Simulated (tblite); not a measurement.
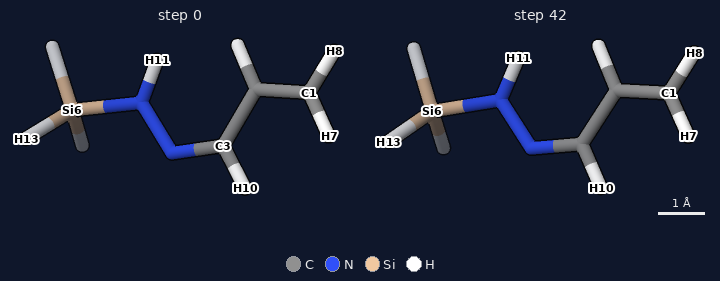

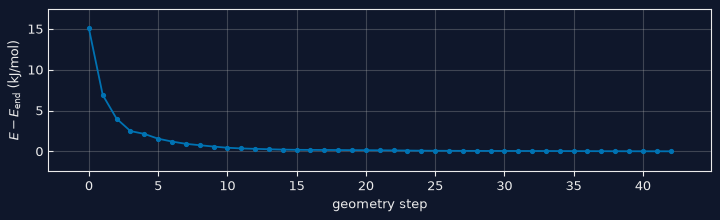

First and last geometry of a relaxation of C3H8N2Si, with the history of the run. A stick model, seen at a tilt.

Computed with GFN2-xTB geometry optimisation, gas phase (tblite). 

Read the history and describe the run.

Answer. It converged. After 42 geometry steps the energy has fallen by 15.1 kJ/mol. The atom that moves furthest after the best rigid fit is an H atom (0.11 Å). By element the largest moves are H 0.11 Å, N 0.11 Å, C 0.05 Å, Si 0.02 Å. Near-neighbour distances that change, for instance: N–N 1.365 → 1.335 Å, C–N 1.307 → 1.278 Å, H–Si 1.486 → 1.464 Å, N–Si 1.760 → 1.738 Å. Bond angles that change, for instance: Si–N–H 116.5° → 122.6°, N–N–H 122.8° → 117.8°, C–N–N 118.8° → 123.3°.
